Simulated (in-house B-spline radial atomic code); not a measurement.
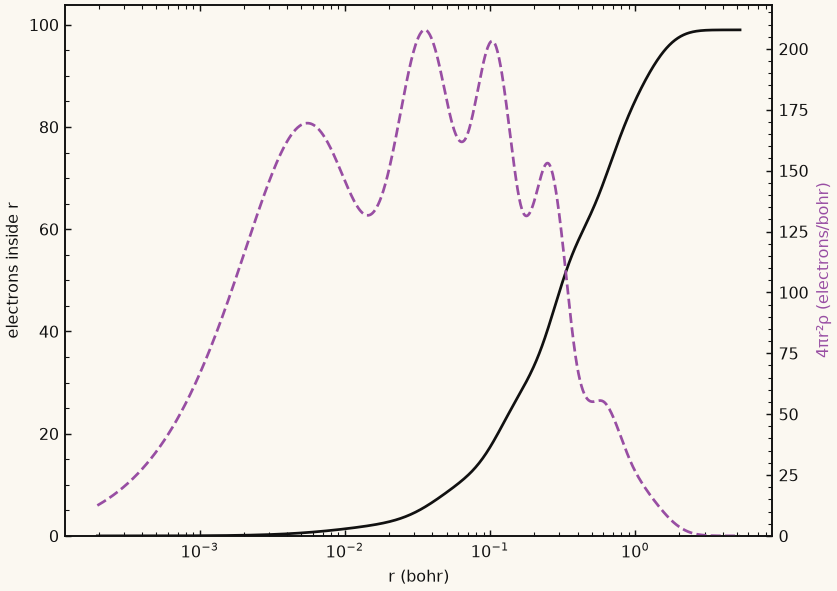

The No³⁺ ion in the configuration [Rn] 5f13 (high spin). Level of theory: scalar-relativistic (spin-free one-electron X2C) SCAN, spin-polarised, spherical fractional occupations, Fermi nucleus, basis-set limit. Computed with an in-house B-spline radial code. Radial functions and radii carry no picture-change correction.

The plot shows the number of electrons inside radius r (solid) and the radial density 4πr²ρ (dashed).

Read the plot.

The count levels off at 99 electrons. Half of them lie within 0.313 bohr, 90 % within 1.17 bohr and 99 % within 2.14 bohr. The radial density has minima at 0.014, 0.064, 0.18 and 0.51 bohr, where the count stands at 2.0, 10.8, 30.3 and 63.8; these part the shells that the density resolves.

Time and hardware: the run behind this took 0.8 s (wall time) on one thread (processor not recorded).
